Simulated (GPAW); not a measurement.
**Calculation of the molecule and its ions of GaNH3S**

- system: GaNH3S, multiplicity 2, SMILES [NH2][Ga][SH]
- method: RPBE/real-space grid, UKS, scalar-relativistic datasets (GPAW 26.7.0)

The geometry comes from this level: GFN2-xTB.

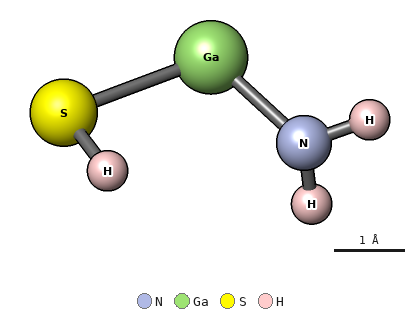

The structure as given in the input (ball-and-stick view, seen at a tilt). Sticks mark near contacts. Bond lengths as drawn: Ga–N 1.93 Å, Ga–S 2.36 Å, H–N 1.02 Å and H–S 1.33 Å.

## Input file (run.py)
```python
from ase.io import read
from gpaw import GPAW

# Geometry
system = read('gs.sdf')
system.center(vacuum=4.5)

energies = {}
for name, charge, unpaired in [('neutral', 0, 1), ('oxidised', 1, 0)]:
    system.set_initial_magnetic_moments([unpaired / len(system)] * len(system))
    calculator = GPAW(mode='fd',
                      h=0.18,
                      xc='RPBE',
                      charge=charge,
                      occupations={'name': 'fermi-dirac', 'width': 0.01, 'fixmagmom': unpaired > 0},
                      maxiter=100,
                      symmetry='off',
                      txt='-')
    system.calc = calculator
    energies[name] = system.get_potential_energy()
    print(f'{name:10} {energies[name]:12.5f} eV')

ip = energies['oxidised'] - energies['neutral']
print(f'Vertical IP             {ip:.3f} eV')
```

## File gs.sdf
```

     RDKit          3D

  6  5  0  0  0  0  0  0  0  0999 V2000
   -1.0384   -0.0708   -0.3516 N   0  0  0  0  0  0  0  0  0  0  0  0
    0.0597   -0.6479    1.1241 Ga  0  0  0  0  0  2  0  0  0  0  0  0
    2.2223    0.2334    0.8155 S   0  0  0  0  0  0  0  0  0  0  0  0
   -0.9115   -0.5523   -1.2402 H   0  0  0  0  0  0  0  0  0  0  0  0
   -2.0436    0.0162   -0.2268 H   0  0  0  0  0  0  0  0  0  0  0  0
    1.7114    1.0214   -0.1209 H   0  0  0  0  0  0  0  0  0  0  0  0
  2  1  1  0
  3  2  1  0
  4  1  1  0
  5  1  1  0
  6  3  1  0
M  RAD  1   2   2
M  END
$$$$
```

Hardware: 1 thread of AMD EPYC (Zen 3), 189 GiB of memory available, shared host.

Launch command:
```bash
python run.py > run.log
```

## Log
```
__  _  _
 | _ |_)|_||  |
 |__||  | ||/\| - 26.7.0

units:  Angstrom and eV
cores:  1
OpenMP: False

Versions:
  Python: 3.12.14
  ASE:    3.29.0
  Numpy:  2.5.5
  Scipy:  1.18.1
  Libxc:  7.0.0

Input parameters:
  mode=FD(),
  charge=0.0,
  h=0.18,
  maxiter=100,
  occupations=Occupations(name='fermi-dirac', width=0.01, fixmagmom=True),
  symmetry=Symmetry(point_group=False, time_reversal=False),
  xc=XC(name='RPBE')

Diagonalizing LCAO Hamiltonian
Converting LCAO to fd mode
        .--------------------------------.
       /|                                |
      / |                                |
     /  |                                |
    /   |                                |
   /    |                                |
  /     |                                |
 *      |                                |
 |      |                                |
 |      |                 S              |
 |      |           Ga    H              |
 |      |       H N                      |
 |      |         H                      |
 |      |                                |
 |      .--------------------------------.
 |     /                                /
 |    /                                /
 |   /                                /
 |  /                                /
 | /                                /
 |/                                /
 *--------------------------------*

Atoms  # Å, Bohr magnetons
|   | symbol |        x |        y |        z |    initial magnetic moments |
|---|--------|----------|----------|----------|-----------------------------|
| 0 |      N | 5.505200 | 5.077100 | 5.388600 | ( 0.0000,  0.0000,  0.1667) |
| 1 |     Ga | 6.603300 | 4.500000 | 6.864300 | ( 0.0000,  0.0000,  0.1667) |
| 2 |      S | 8.765900 | 5.381300 | 6.555700 | ( 0.0000,  0.0000,  0.1667) |
| 3 |      H | 5.632100 | 4.595600 | 4.500000 | ( 0.0000,  0.0000,  0.1667) |
| 4 |      H | 4.500000 | 5.164100 | 5.513400 | ( 0.0000,  0.0000,  0.1667) |
| 5 |      H | 8.255000 | 6.169300 | 5.619300 | ( 0.0000,  0.0000,  0.1667) |

Unit cell  # Å
| periodic |         x |         y |         z |   lengths |    angles |
|----------|-----------|-----------|-----------|-----------|-----------|
|       no | 13.265900 |  0.000000 |  0.000000 | 13.265900 | 90.000000 |
|       no |  0.000000 | 10.669300 |  0.000000 | 10.669300 | 90.000000 |
|       no |  0.000000 |  0.000000 | 11.364300 | 11.364300 | 90.000000 |

Number of symmetries: 1
Symmetry operations  # r_c * U_cc + t_c -> r_c
|   | kind |            matrix            |
|---|------|------------------------------|
| 0 |  E   |  1, 0, 0,  0, 1, 0,  0, 0, 1 |

BZ-sampling:
  Number of BZ points: 1
  Number of IBZ points: 1

  Monkhorst-Pack size: [1, 1, 1]
  Monkhorst-Pack shift: [0, 0, 0]

K-points  # in reciprocal-cell coordinates
|   |                                coordinates |     weight |
|---|--------------------------------------------|------------|
| 0 | (  0.00000000,   0.00000000,   0.00000000) | 1.00000000 |

Uniform wave function grid shape: (np.int64(71), np.int64(59), np.int64(63))
Spin-components: 2 (collinear spins)
Bands:           15
Projectors:      24
Spin-degeneracy: 1
Datatype:        float64

  Storage: CPU
  Wave functions: 63_337_680 bytes (63_337_680 per core)

Parallelization:
  kpt:    1
  domain: 1
  band:   1

Density:
  Valence electrons: 17.0
  Components: 2
  Grid points: [72 60 64]
  Charge: 0.0  # |e|

Potential:
  Grid points: [72 60 64]

species:
  N:
    name:    Nitrogen
    Z:       7.0
    valence: 5
    core:    2
    charge:  0.0  # [|e|]
    file:    N.RPBE.gz
    compensation charges:
      type: gauss
      rc: 0.18  # [Å]
      lmax: 2
    cutoffs:
      filter: 1.11  # [Å]
      core: 0.96  # [Å]
    projectors
    | kind |    occ | energy [eV] | rcut [Å] |
    |------|--------|-------------|----------|
    |   2s |  2.000 |     -18.658 |    0.603 |
    |   2p |  3.000 |      -7.050 |    0.529 |
    |    s |        |       8.553 |    0.603 |
    |    p |        |      20.161 |    0.529 |
    |    d |        |       0.000 |    0.577 |

    Using partial waves for N as LCAO basis

  Ga:
    name:    Gallium
    Z:       31.0
    valence: 3
    core:    28
    charge:  0.0  # [|e|]
    file:    Ga.RPBE.gz
    compensation charges:
      type: gauss
      rc: 0.37  # [Å]
      lmax: 2
    cutoffs:
      filter: 2.06  # [Å]
      core: 4.17  # [Å]
    projectors
    | kind |    occ | energy [eV] | rcut [Å] |
    |------|--------|-------------|----------|
    |   4s |  2.000 |      -8.878 |    1.164 |
    |   4p |  1.000 |      -2.543 |    1.164 |
    |    s |        |      18.334 |    1.164 |
    |    p |        |      24.668 |    1.164 |
    |    d |        |       0.000 |    1.164 |

    Using partial waves for Ga as LCAO basis

  S:
    name:    Sulfur
    Z:       16.0
    valence: 6
    core:    10
    charge:  0.0  # [|e|]
    file:    S.RPBE.gz
    compensation charges:
      type: gauss
      rc: 0.24  # [Å]
      lmax: 2
    cutoffs:
      filter: 1.77  # [Å]
      core: 1.66  # [Å]
    projectors
    | kind |    occ | energy [eV] | rcut [Å] |
    |------|--------|-------------|----------|
    |   3s |  2.000 |     -17.247 |    0.974 |
    |   3p |  4.000 |      -6.991 |    0.979 |
    |    s |        |       9.964 |    0.974 |
    |    p |        |      20.220 |    0.979 |
    |    d |        |       0.000 |    0.900 |

    Using partial waves for S as LCAO basis

  H:
    name:    Hydrogen
    Z:       1.0
    valence: 1
    core:    0
    charge:  0.0  # [|e|]
    file:    H.RPBE.gz
    compensation charges:
      type: gauss
      rc: 0.15  # [Å]
      lmax: 2
    cutoffs:
      filter: 0.85  # [Å]
      core: 0.53  # [Å]
    projectors
    | kind |    occ | energy [eV] | rcut [Å] |
    |------|--------|-------------|----------|
    |   1s |  1.000 |      -6.572 |    0.476 |
    |    s |        |      20.639 |    0.476 |
    |    p |        |       0.000 |    0.476 |

    Using partial waves for H as LCAO basis

Reference energy: -65273.668206  # eV

eigensolver:
  PPCG
  Converge bands: occupied
  niter=2

density mixing:
  MSR1-Mixer
  Pratt-step length: 0.05
  Maximum mixing coefficient: 0.75
  Old densities: 10
  SVD Regularization: 0.005
  Good broyden scale: 1.0
  Trust region scale: 1.0
  Backstep threshold: 4.0
  History deletion threshold: 6.0
  Fourier metric: weight=20.0, sigma=0.015

occupation numbers:
  Fixed magnetic moment: 1.000
  Fermi-Dirac:
    width: 0.0100  # eV

FastPoissonSolver using
    Stencil: 6*3+1=19 point O(h^6) finite-difference Laplacian
    FFT axes: []
    FST axes: [np.int64(1), np.int64(2), np.int64(0)]

xc functional:
  name: RPBE with 2 nearest neighbor stencil
interpolation: tri-quintic # 5. degree polynomial

Initialization done in: 12.790 s

convergence criteria:
- Maximum [total energy] change in last 3 cyles: 0.0005 eV / valence electron
- Maximum integral of absolute [dens]ity change: 0.0001 electrons / valence electron
- Maximum integral of absolute [eigenst]ate change: 4e-08 eV^2 / valence electron
maximum number of iterations: 100

SCF iterations
|iter     |     time |      energy | eigst |  dens |  magmom |
|---------|----------|-------------|-------|-------|---------|
|iter:   1| 00:00:19 |  -27.471050 | +1.03 |       |  +0.9919|
|iter:   2| 00:00:33 |  -26.689137 | -0.05 | -0.52 |  +0.9923|
|iter:   3| 00:00:44 |  -24.586484 | +0.38 | -0.56 |  +0.9967|
|iter:   4| 00:00:55 |  -24.489974 | +0.21 | -0.96 |  +0.9980|
|iter:   5| 00:01:05 |  -24.443762 | -0.79 | -1.17 |  +0.9992|
|iter:   6| 00:01:16 |  -24.447070 | -1.36 | -1.58 |  +0.9999|
|iter:   7| 00:01:29 |  -24.447506c| -2.38 | -2.09 |  +0.9999|
|iter:   8| 00:01:40 |  -24.448142c| -2.73 | -2.34 |  +1.0000|
|iter:   9| 00:01:51 |  -24.448196c| -3.30 | -2.85 |  +1.0000|
|iter:  10| 00:02:02 |  -24.448205c| -4.04 | -3.20 |  +1.0000|
|iter:  11| 00:02:13 |  -24.448209c| -4.52 | -3.67 |  +1.0000|
|iter:  12| 00:02:24 |  -24.448209c| -5.29 | -4.04c|  +1.0000|
|iter:  13| 00:02:34 |  -24.448209c| -5.86 | -4.46c|  +1.0000|
|iter:  14| 00:02:46 |  -24.448209c| -6.51 | -4.82c|  +1.0000|
|iter:  15| 00:02:57 |  -24.448209c| -7.15 | -5.16c|  +1.0000|
|iter:  16| 00:03:04 |  -24.448209c| -7.55c| -5.52c|  +1.0000|

Converged in 16 steps
SCF loop duration: 171.072 s (10.692 s/step)
Energy contributions relative to reference atoms: (reference = -65273.668206)

Energy contributions:
  Kinetic:          30.691874
  Coulomb:         -32.898056
  Zero:              0.566081
  External:          0.000000
  Xc:              -22.808108
  Entropy:          -0.000000
  Spinorbit:         0.000000
  ----------------------------
  Free energy:     -24.448209
  Extrapolated:    -24.448209

dipole moment: (-0.495725, -0.190453, -0.112547)  # |e|*Ang

Total magnetic moment: (0.000000, 0.000000, 1.000000)

Local magnetic moments
|        x |        y |         z |
|----------|----------|-----------|
| 0.000000 | 0.000000 |  0.090693 |  # N    0
| 0.000000 | 0.000000 |  0.211335 |  # Ga   1
| 0.000000 | 0.000000 |  0.119249 |  # S    2
| 0.000000 | 0.000000 |  0.000330 |  # H    3
| 0.000000 | 0.000000 | -0.001606 |  # H    4
| 0.000000 | 0.000000 | -0.000671 |  # H    5

Fermi levels: -3.747, -5.722
Eigenvalues  # (at kpt = [0.000, 0.000, 0.000])
| band index |      eig [eV] | occ [0-1] |      eig [eV] | occ [0-1] |
|------------|---------------|-----------|---------------|-----------|
|          0 |       -20.858 |     1.000 |       -20.586 |     1.000 |
|          1 |       -17.676 |     1.000 |       -17.479 |     1.000 |
|          2 |       -11.655 |     1.000 |       -11.567 |     1.000 |
|          3 |       -10.993 |     1.000 |       -10.708 |     1.000 |
|          4 |        -9.703 |     1.000 |        -9.614 |     1.000 |
|          5 |        -7.751 |     1.000 |        -7.427 |     1.000 |
|          6 |        -6.770 |     1.000 |        -6.368 |     1.000 |
|          7 |        -6.138 |     1.000 |        -6.033 |     1.000 |
|          8 |        -5.085 |     1.000 |        -4.114 |     0.000 |
|          9 |        -2.018 |     0.000 |        -1.573 |     0.000 |
|         10 |        -0.819 |     0.000 |        -0.672 |     0.000 |
|         11 |        -0.373 |     0.000 |        -0.247 |     0.000 |
|         12 |        -0.281 |     0.000 |         0.020 |     0.000 |
|         13 |         0.615 |     0.000 |         0.710 |     0.000 |
|         14 |         0.999 |     0.000 |         1.215 |     0.000 |

Gap: 2.095 eV
Transition (v -> c):
  (s=1, k=0, n=8, [0.00, 0.00, 0.00]) -> (s=0, k=0, n=9, [0.00, 0.00, 0.00])
No difference between direct/indirect transitions
vacuum-level: 0.000  # V
neutral       -24.44821 eV
  __  _  _
 | _ |_)|_||  |
 |__||  | ||/\| - 26.7.0

units:  Angstrom and eV
cores:  1
OpenMP: False

Versions:
  Python: 3.12.14
  ASE:    3.29.0
  Numpy:  2.5.5
  Scipy:  1.18.1
  Libxc:  7.0.0

Input parameters:
  mode=FD(),
  charge=1,
  h=0.18,
  maxiter=100,
  occupations=Occupations(name='fermi-dirac', width=0.01, fixmagmom=False),
  symmetry=Symmetry(point_group=False, time_reversal=False),
  xc=XC(name='RPBE')

timing:  # [seconds]
  Total: 183.939  # ━━━━━━━━━━━━━━━━━━━━━━━━━━━━━━━━━━━━━━━━━━━━━━━━━━━━━━━━━
  Init:   12.789  # ━━━━
  SCF:   171.072  # ━━━━━━━━━━━━━━━━━━━━━━━━━━━━━━━━━━━━━━━━━━━━━━━━━━━━━

Max RSS: 963.770  # MiB

Diagonalizing LCAO Hamiltonian
Converting LCAO to fd mode
        .--------------------------------.
       /|                                |
      / |                                |
     /  |                                |
    /   |                                |
   /    |                                |
  /     |                                |
 *      |                                |
 |      |                                |
 |      |                 S              |
 |      |           Ga    H              |
 |      |       H N                      |
 |      |         H                      |
 |      |                                |
 |      .--------------------------------.
 |     /                                /
 |    /                                /
 |   /                                /
 |  /                                /
 | /                                /
 |/                                /
 *--------------------------------*

Atoms  # Å, Bohr magnetons
|   | symbol |        x |        y |        z |    initial magnetic moments |
|---|--------|----------|----------|----------|-----------------------------|
| 0 |      N | 5.505200 | 5.077100 | 5.388600 | ( 0.0000,  0.0000,  0.0000) |
| 1 |     Ga | 6.603300 | 4.500000 | 6.864300 | ( 0.0000,  0.0000,  0.0000) |
| 2 |      S | 8.765900 | 5.381300 | 6.555700 | ( 0.0000,  0.0000,  0.0000) |
| 3 |      H | 5.632100 | 4.595600 | 4.500000 | ( 0.0000,  0.0000,  0.0000) |
| 4 |      H | 4.500000 | 5.164100 | 5.513400 | ( 0.0000,  0.0000,  0.0000) |
| 5 |      H | 8.255000 | 6.169300 | 5.619300 | ( 0.0000,  0.0000,  0.0000) |

Unit cell  # Å
| periodic |         x |         y |         z |   lengths |    angles |
|----------|-----------|-----------|-----------|-----------|-----------|
|       no | 13.265900 |  0.000000 |  0.000000 | 13.265900 | 90.000000 |
|       no |  0.000000 | 10.669300 |  0.000000 | 10.669300 | 90.000000 |
|       no |  0.000000 |  0.000000 | 11.364300 | 11.364300 | 90.000000 |

Number of symmetries: 1
Symmetry operations  # r_c * U_cc + t_c -> r_c
|   | kind |            matrix            |
|---|------|------------------------------|
| 0 |  E   |  1, 0, 0,  0, 1, 0,  0, 0, 1 |

BZ-sampling:
  Number of BZ points: 1
  Number of IBZ points: 1

  Monkhorst-Pack size: [1, 1, 1]
  Monkhorst-Pack shift: [0, 0, 0]

K-points  # in reciprocal-cell coordinates
|   |                                coordinates |     weight |
|---|--------------------------------------------|------------|
| 0 | (  0.00000000,   0.00000000,   0.00000000) | 1.00000000 |

Uniform wave function grid shape: (np.int64(71), np.int64(59), np.int64(63))
Spin-components: 1 (collinear spins)
Bands:           14
Projectors:      24
Spin-degeneracy: 2
Datatype:        float64

  Storage: CPU
  Wave functions: 29_557_584 bytes (29_557_584 per core)

Parallelization:
  kpt:    1
  domain: 1
  band:   1

Density:
  Valence electrons: 17.0
  Components: 1
  Grid points: [72 60 64]
  Charge: 1.0  # |e|

Potential:
  Grid points: [72 60 64]

species:
  N:
    name:    Nitrogen
    Z:       7.0
    valence: 5
    core:    2
    charge:  0.0  # [|e|]
    file:    N.RPBE.gz
    compensation charges:
      type: gauss
      rc: 0.18  # [Å]
      lmax: 2
    cutoffs:
      filter: 1.11  # [Å]
      core: 0.96  # [Å]
    projectors
    | kind |    occ | energy [eV] | rcut [Å] |
    |------|--------|-------------|----------|
    |   2s |  2.000 |     -18.658 |    0.603 |
    |   2p |  3.000 |      -7.050 |    0.529 |
    |    s |        |       8.553 |    0.603 |
    |    p |        |      20.161 |    0.529 |
    |    d |        |       0.000 |    0.577 |

    Using partial waves for N as LCAO basis

  Ga:
    name:    Gallium
    Z:       31.0
    valence: 3
    core:    28
    charge:  0.0  # [|e|]
    file:    Ga.RPBE.gz
    compensation charges:
      type: gauss
      rc: 0.37  # [Å]
      lmax: 2
    cutoffs:
      filter: 2.06  # [Å]
      core: 4.17  # [Å]
    projectors
    | kind |    occ | energy [eV] | rcut [Å] |
    |------|--------|-------------|----------|
    |   4s |  2.000 |      -8.878 |    1.164 |
    |   4p |  1.000 |      -2.543 |    1.164 |
    |    s |        |      18.334 |    1.164 |
    |    p |        |      24.668 |    1.164 |
    |    d |        |       0.000 |    1.164 |

    Using partial waves for Ga as LCAO basis

  S:
    name:    Sulfur
    Z:       16.0
    valence: 6
    core:    10
    charge:  0.0  # [|e|]
    file:    S.RPBE.gz
    compensation charges:
      type: gauss
      rc: 0.24  # [Å]
      lmax: 2
    cutoffs:
      filter: 1.77  # [Å]
      core: 1.66  # [Å]
    projectors
    | kind |    occ | energy [eV] | rcut [Å] |
    |------|--------|-------------|----------|
    |   3s |  2.000 |     -17.247 |    0.974 |
    |   3p |  4.000 |      -6.991 |    0.979 |
    |    s |        |       9.964 |    0.974 |
    |    p |        |      20.220 |    0.979 |
    |    d |        |       0.000 |    0.900 |

    Using partial waves for S as LCAO basis

  H:
    name:    Hydrogen
    Z:       1.0
    valence: 1
    core:    0
    charge:  0.0  # [|e|]
    file:    H.RPBE.gz
    compensation charges:
      type: gauss
      rc: 0.15  # [Å]
      lmax: 2
    cutoffs:
      filter: 0.85  # [Å]
      core: 0.53  # [Å]
    projectors
    | kind |    occ | energy [eV] | rcut [Å] |
    |------|--------|-------------|----------|
    |   1s |  1.000 |      -6.572 |    0.476 |
    |    s |        |      20.639 |    0.476 |
    |    p |        |       0.000 |    0.476 |

    Using partial waves for H as LCAO basis

Reference energy: -65273.668206  # eV

eigensolver:
  PPCG
  Converge bands: occupied
  niter=2

density mixing:
  MSR1-Mixer
  Pratt-step length: 0.05
  Maximum mixing coefficient: 0.75
  Old densities: 10
  SVD Regularization: 0.005
  Good broyden scale: 1.0
  Trust region scale: 1.0
  Backstep threshold: 4.0
  History deletion threshold: 6.0
  Fourier metric: weight=20.0, sigma=0.015

occupation numbers:
  Fermi-Dirac:
    width: 0.0100  # eV

FastPoissonSolver using
    Stencil: 6*3+1=19 point O(h^6) finite-difference Laplacian
    FFT axes: []
    FST axes: [np.int64(1), np.int64(2), np.int64(0)]

xc functional:
  name: RPBE with 2 nearest neighbor stencil
interpolation: tri-quintic # 5. degree polynomial

Initialization done in: 10.206 s

convergence criteria:
- Maximum [total energy] change in last 3 cyles: 0.0005 eV / valence electron
- Maximum integral of absolute [dens]ity change: 0.0001 electrons / valence electron
- Maximum integral of absolute [eigenst]ate change: 4e-08 eV^2 / valence electron
maximum number of iterations: 100

SCF iterations
|iter     |     time |      energy | eigst |  dens |
|---------|----------|-------------|-------|-------|
|iter:   1| 00:03:17 |  -25.868000 | +1.11 |       |
|iter:   2| 00:03:21 |  -23.702405 | +0.11 | -0.50 |
|iter:   3| 00:03:26 |  -18.431979 | +0.82 | -0.55 |
|iter:   4| 00:03:31 |  -17.635419 | +0.95 | -0.74 |
|iter:   5| 00:03:36 |  -16.746610 | -0.04 | -0.96 |
|iter:   6| 00:03:40 |  -16.524269 | -0.61 | -1.18 |
|iter:   7| 00:03:45 |  -16.512862 | -1.42 | -1.64 |
|iter:   8| 00:03:51 |  -16.512070 | -2.27 | -2.23 |
|iter:   9| 00:03:56 |  -16.512037c| -3.08 | -2.67 |
|iter:  10| 00:04:01 |  -16.511908c| -3.80 | -2.78 |
|iter:  11| 00:04:06 |  -16.511906c| -4.76 | -3.62 |
|iter:  12| 00:04:11 |  -16.511904c| -5.49 | -4.04c|
|iter:  13| 00:04:17 |  -16.511904c| -6.29 | -4.42c|
|iter:  14| 00:04:23 |  -16.511904c| -6.98 | -5.06c|
|iter:  15| 00:04:27 |  -16.511904c| -7.53c| -5.41c|

Converged in 15 steps
SCF loop duration: 72.928 s (4.862 s/step)
Energy contributions relative to reference atoms: (reference = -65273.668206)

Energy contributions:
  Kinetic:          14.806003
  Coulomb:         -17.412320
  Zero:              0.586186
  External:          0.000000
  Xc:              -14.491773
  Entropy:          -0.000000
  Spinorbit:         0.000000
  ----------------------------
  Free energy:     -16.511904
  Extrapolated:    -16.511904

dipole moment: (6.460699, 4.642229, 6.426863)  # |e|*Ang

Fermi level: -11.081
Eigenvalues  # (at kpt = [0.000, 0.000, 0.000])
| band index |      eig [eV] | occ [0-2] |
|------------|---------------|-----------|
|          0 |       -26.854 |     2.000 |
|          1 |       -23.518 |     2.000 |
|          2 |       -17.520 |     2.000 |
|          3 |       -17.084 |     2.000 |
|          4 |       -15.399 |     2.000 |
|          5 |       -13.601 |     2.000 |
|          6 |       -12.657 |     2.000 |
|          7 |       -11.741 |     2.000 |
|          8 |       -10.795 |     0.000 |
|          9 |        -7.484 |     0.000 |
|         10 |        -5.575 |     0.000 |
|         11 |        -5.270 |     0.000 |
|         12 |        -5.004 |     0.000 |
|         13 |        -3.277 |     0.000 |

Gap: 0.946 eV
Transition (v -> c):
  (s=0, k=0, n=7, [0.00, 0.00, 0.00]) -> (s=0, k=0, n=8, [0.00, 0.00, 0.00])
No difference between direct/indirect transitions
vacuum-level: 0.000  # V
oxidised      -16.51190 eV
Vertical IP             7.936 eV
```

## Key numbers

```tsv
quantity	value
outcome	converged
ionisation energy	7.94 eV
wall time	4.5 min
peak memory	0.94 GiB
```
